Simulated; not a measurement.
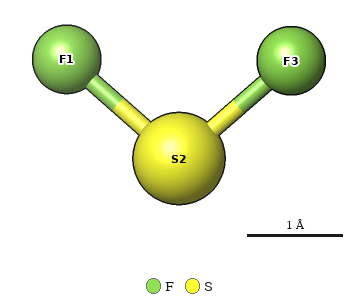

Figure 1. The input geometry (ball-and-stick view, seen at a tilt; atoms are numbered from 1 in the order of the input). Bond lengths as drawn: F–S 1.59 Å.

**Run report: SF2 (charge −1), geometry relaxation**

SF2 (sulfur difluoride), charge −1, multiplicity 2, computed with wB97X-V/def2-SVP, UKS.

The geometry comes from this level: PBE0-D4/def2-TZVP. Figures and captions count atoms from 1; the log counts them from 0 in places.

## Input
```yaml
crystal:
  periodic: [false, false, false]
  atoms:
    - symbol: F
      position_ang: [0.440140, 1.116450, 0.365400]
    - symbol: S
      position_ang: [-0.601990, 0.126530, -0.315250]
    - symbol: F
      position_ang: [0.161840, -1.242970, -0.050150]
basis:
  gaussian: {orbitals: def2-SVP}
total_charge: -1
magnetization: {spin_polarized: true, initial_magnetization: 1}
hamiltonian: {xc: {name: wB97X-V}}
relax: {}
```

Run on 1 thread of Arm Neoverse V1, 24 GiB of memory available, shared host.

Command:
```bash
dft run job.yaml --threads 1 --pin off --max-ram 3480MiB --events-out events.jsonl --progress --plain --runs-dir runs
```

## Log
```
The last accepted step is kept in runs//last_step.txt (removed where the run ends without a failure and the disk answers)
Functional definition: wB97X-V
  name "wB97X-V"
  parameter omega = 0.3/bohr
  parameter cx = 0.167
  parameter cx1 = 0.603
  parameter cx2 = 1.194
  parameter css0 = 0.556
  parameter css1 = -0.257
  parameter cos0 = 1.219
  parameter cos1 = -1.850
  parameter b = 6.0
  parameter c = 0.01
  exchange = spin_sum(e_x_unif_sr(omega)*poly(b97_u_x, 1 - cx, cx1, cx2)) + cx*exact_x_sr(omega) + exact_x_lr(omega)
  correlation = spin_sum(e_c_pw_same_spin*poly(b97_u_same, css0, css1))
      + integral(e_c_pw_opposite_spin*poly(b97_u_opposite, cos0, cos1)) + vv10(b, c)
454 factors; integrals over basis functions are off by at most 2.9e-4 eV
111 factors; integrals over basis functions are off by at most 9.2e-7 eV
mean field evaluation 1: about -16252.1799 eV, gradient 2.1e1 eV
mean field evaluation 2: about -16253.3687 eV, gradient 1.4e1 eV
mean field evaluation 4: about -16253.9432 eV, gradient 6.9e-1 eV
mean field evaluation 8: about -16253.9679 eV, gradient 1.0e-2 eV
mean field evaluation 16: about -16253.9679 eV, gradient 2.3e-5 eV
mean field -16253.96791563 eV, -597.3223035642 hartree, gradient 1.2e-5 eV, S^2 0.751854; 1 other end points of the search recorded, 0 dependent functions left out
the calculation of the forces begins
reference -16253.96791508 eV, -597.3223035442 hartree; 18, 17 occupied and 28, 29 virtual orbitals, 454 factors
relax step   1: F+E_penalty+E_count = -16253.96791563 eV  Δ(F+E_penalty+E_count) = +0.000e0 eV  max|allowed force component| = 1.044e1 eV/Å  Δτ_max = 0.0000 Å  (41 SCF iters, accepted)
these checks for a lower state are left out or cut short: starts, cluster_reference, orbital_swaps, neighbouring_geometries, increment
454 factors; integrals over basis functions are off by at most 3.1e-4 eV
111 factors; integrals over basis functions are off by at most 9.8e-7 eV
mean field -16255.29410508 eV, -597.3710401278 hartree, gradient 1.9e-5 eV, S^2 0.752620; 0 other end points of the search recorded, 0 dependent functions left out
the calculation of the forces begins
reference -16255.29410453 eV, -597.3710401073 hartree; 18, 17 occupied and 28, 29 virtual orbitals, 454 factors
relax step   2: F+E_penalty+E_count = -16255.29410508 eV  Δ(F+E_penalty+E_count) = -1.326e0 eV  max|allowed force component| = 4.938e0 eV/Å  Δτ_max = 0.1219 Å  (40 SCF iters, accepted)
these checks for a lower state are left out or cut short: starts, cluster_reference, orbital_swaps, neighbouring_geometries, increment
456 factors; integrals over basis functions are off by at most 2.4e-4 eV
111 factors; integrals over basis functions are off by at most 1.0e-6 eV
mean field evaluation 32: about -16255.6442 eV, gradient 3.5e-3 eV
mean field -16255.66081727 eV, -597.3845165522 hartree, gradient 2.2e-5 eV, S^2 0.754180; 0 other end points of the search recorded, 0 dependent functions left out
the calculation of the forces begins
reference -16255.66081671 eV, -597.3845165313 hartree; 18, 17 occupied and 28, 29 virtual orbitals, 456 factors
relax step   3: F+E_penalty+E_count = -16255.66081727 eV  Δ(F+E_penalty+E_count) = -3.667e-1 eV  max|allowed force component| = 1.423e0 eV/Å  Δτ_max = 0.1234 Å  (39 SCF iters, accepted)
these checks for a lower state are left out or cut short: starts, cluster_reference, orbital_swaps, neighbouring_geometries, increment
455 factors; integrals over basis functions are off by at most 3.1e-4 eV
111 factors; integrals over basis functions are off by at most 1.0e-6 eV
mean field -16255.77041010 eV, -597.3885440144 hartree, gradient 1.6e-5 eV, S^2 0.754776; 0 other end points of the search recorded, 0 dependent functions left out
the calculation of the forces begins
reference -16255.77040953 eV, -597.3885439934 hartree; 18, 17 occupied and 28, 29 virtual orbitals, 455 factors
relax step   4: F+E_penalty+E_count = -16255.77041010 eV  Δ(F+E_penalty+E_count) = -1.096e-1 eV  max|allowed force component| = 2.304e-1 eV/Å  Δτ_max = 0.0808 Å  (37 SCF iters, accepted)
these checks for a lower state are left out or cut short: starts, cluster_reference, orbital_swaps, neighbouring_geometries, increment
455 factors; integrals over basis functions are off by at most 3.2e-4 eV
111 factors; integrals over basis functions are off by at most 1.0e-6 eV
mean field -16255.77260484 eV, -597.3886246696 hartree, gradient 2.2e-5 eV, S^2 0.755096; 0 other end points of the search recorded, 0 dependent functions left out
the calculation of the forces begins
reference -16255.77260427 eV, -597.3886246485 hartree; 18, 17 occupied and 28, 29 virtual orbitals, 455 factors
relax step   5: F+E_penalty+E_count = -16255.77260484 eV  Δ(F+E_penalty+E_count) = -2.195e-3 eV  max|allowed force component| = 5.755e-2 eV/Å  Δτ_max = 0.0082 Å  (39 SCF iters, accepted)
these checks for a lower state are left out or cut short: starts, cluster_reference, orbital_swaps, neighbouring_geometries, increment
455 factors; integrals over basis functions are off by at most 3.2e-4 eV
111 factors; integrals over basis functions are off by at most 1.0e-6 eV
mean field -16255.77275152 eV, -597.3886300599 hartree, gradient 1.4e-5 eV, S^2 0.755057; 0 other end points of the search recorded, 0 dependent functions left out
the calculation of the forces begins
reference -16255.77275095 eV, -597.3886300389 hartree; 18, 17 occupied and 28, 29 virtual orbitals, 455 factors
relax step   6: F+E_penalty+E_count = -16255.77275152 eV  Δ(F+E_penalty+E_count) = -1.467e-4 eV  max|allowed force component| = 9.014e-4 eV/Å  Δτ_max = 0.0025 Å  (33 SCF iters, accepted)
455 factors; integrals over basis functions are off by at most 3.2e-4 eV
111 factors; integrals over basis functions are off by at most 1.0e-6 eV
mean field evaluation 64: about -16254.7180 eV, gradient 1.6e1 eV
```

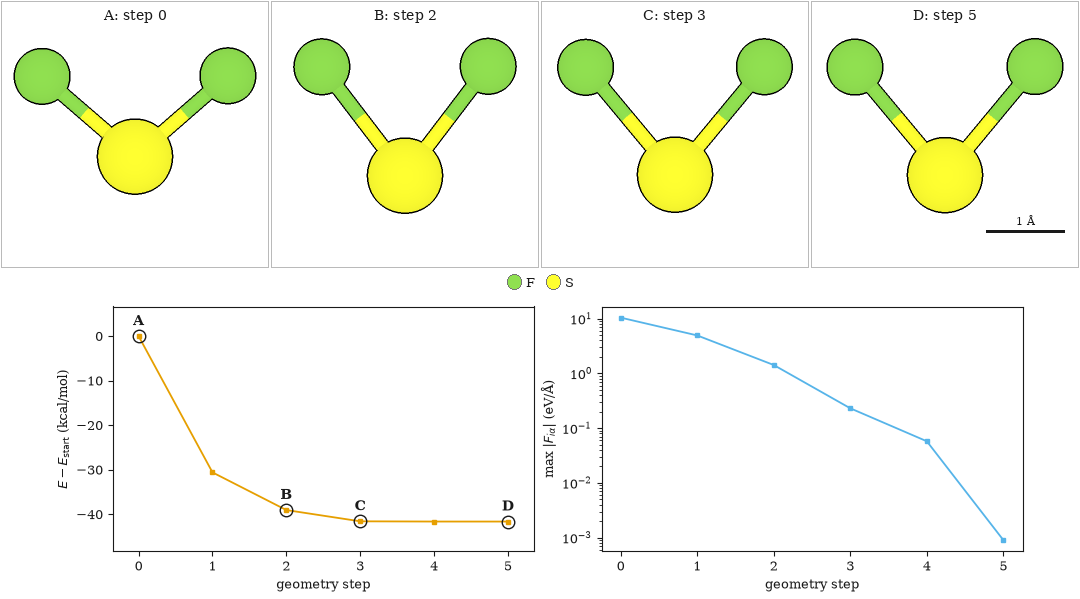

Figure 2. Frames of the relaxation (ball-and-stick view, seen at a tilt) above the curves, on which the letters mark them (the first geometry is step 0 here and step 1 in the log).

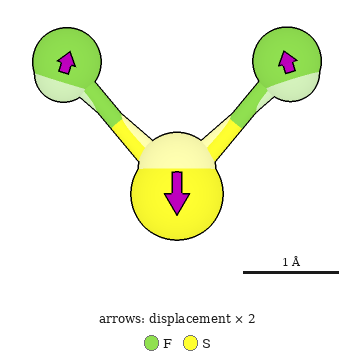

Figure 3. Start (faint) and end (solid) with the displacements as pink arrows, magnified 2 times (ball-and-stick view, seen at a tilt). The two geometries are laid on each other by the best rigid fit. After 5 geometry steps the energy has fallen by 41.6 kcal/mol. Largest force component: 10 eV/Å at the start, 0.0009 eV/Å at the end. The atom that moves furthest after the best rigid fit is S2 (0.24 Å). By element the largest moves are S 0.24 Å, F 0.12 Å. Among the contacts that change: F1–S2 1.590 → 1.819 Å. Among the angles that change: F1–S2–F3 98.6° → 80.0°. (Atoms are counted from 1 in the order of the input.)

```
mean field -16255.77275152 eV, -597.3886300599 hartree, gradient 1.4e-5 eV, S^2 0.755057; 1 other end points of the search recorded, 0 dependent functions left out
the calculation of the forces begins
reference -16255.77275095 eV, -597.3886300389 hartree; 18, 17 occupied and 28, 29 virtual orbitals, 455 factors
Total energy: -16255.77275095 eV, -597.3886300389 hartree
Atom 0 at     0.539497     1.058259     0.413268 Å, force     0.000244    -0.000901     0.000033 eV/Å
Atom 1 at    -0.809291     0.170099    -0.423810 Å, force    -0.000655     0.000107    -0.000346 eV/Å
Atom 2 at     0.269784    -1.228348     0.010541 Å, force     0.000411     0.000795     0.000314 eV/Å
Dipole moment:    -0.214356     0.045045    -0.112255 e Å
```

## Trajectory as extended XYZ (Å, eV, eV/Å), 6 frames, from step=1 to step=6
```
3
Properties=species:S:1:pos:R:3:forces:R:3 step=1 energy=-16253.96792
F     0.4401    1.1164    0.3654    5.5815   1.9551   3.2720
S    -0.6020    0.1265   -0.3152  -10.4429   2.1949  -5.4688
F     0.1618   -1.2430   -0.0502    4.8614  -4.1500   2.1967
3
Properties=species:S:1:pos:R:3:forces:R:3 step=2 energy=-16255.29411
F     0.4860    1.0445    0.3825    2.6522   1.0324   1.5663
S    -0.7081    0.1488   -0.3708   -4.9383   1.0380  -2.5861
F     0.2221   -1.1934   -0.0117    2.2862  -2.0704   1.0198
3
Properties=species:S:1:pos:R:3:forces:R:3 step=3 energy=-16255.66082
F     0.5324    0.9704    0.3996    0.3736   1.3346   0.3533
S    -0.8156    0.1714   -0.4271   -0.4220   0.0887  -0.2210
F     0.2833   -1.1418    0.0276    0.0483  -1.4233  -0.1324
3
Properties=species:S:1:pos:R:3:forces:R:3 step=4 energy=-16255.77041
F     0.5360    1.0503    0.4105    0.1318   0.1161   0.0850
S    -0.8043    0.1691   -0.4212   -0.2304   0.0484  -0.1207
F     0.2683   -1.2194    0.0107    0.0987  -0.1645   0.0356
3
Properties=species:S:1:pos:R:3:forces:R:3 step=5 energy=-16255.77261
F     0.5403    1.0559    0.4135   -0.0273   0.0186  -0.0129
S    -0.8114    0.1706   -0.4249    0.0575  -0.0121   0.0301
F     0.2711   -1.2264    0.0115   -0.0303  -0.0065  -0.0173
3
Properties=species:S:1:pos:R:3:forces:R:3 step=6 energy=-16255.77275
F     0.5395    1.0583    0.4133    0.0002  -0.0009   0.0000
S    -0.8093    0.1701   -0.4238   -0.0007   0.0001  -0.0003
F     0.2698   -1.2283    0.0105    0.0004   0.0008   0.0003
```

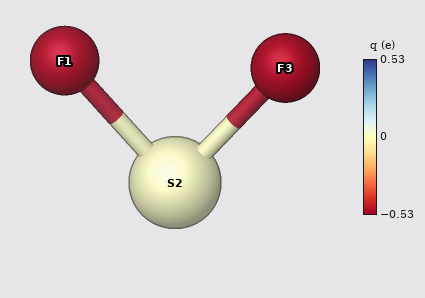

Figure 4. Mulliken charges, as the colour of each atom (ball-and-stick view, seen at a tilt; atoms are numbered from 1 in the order of the input). By element: F −0.50 and S 0.00 e.

## Key numbers

| quantity | value |
| --- | --- |
| outcome | converged |
| total energy | −597.388630 hartree |
| basis functions | 46 |
| largest force | 0.001 eV/Å |
| ⟨S²⟩ | 0.755 |
| SCF solution under orbital rotations | stable |
| wall time | 33 s |
| peak memory | 0.17 GiB |
